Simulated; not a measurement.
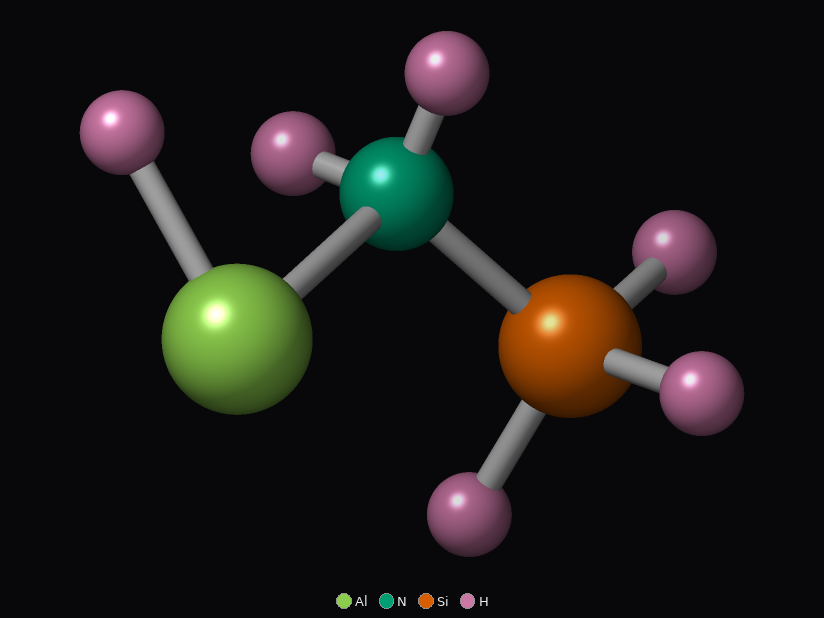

The picture shows a molecular structure as a ball-and-stick model.

The computed structure is the end point of a PBE0-D4/def2-TZVP optimisation. No frequency run is at hand to confirm it as a minimum.

What does the picture show?

Formula AlH6NSi. The point group is Cs. Coordination: 1 Al bent; 1 N tetrahedral; 1 Si tetrahedral.

Timing: the PBE0-D4/def2-TZVP run behind this (9 atoms in its input) needed 21 s of wall time on 2 threads of Intel Xeon 6975P-C. The host was shared, and the program was a development build.
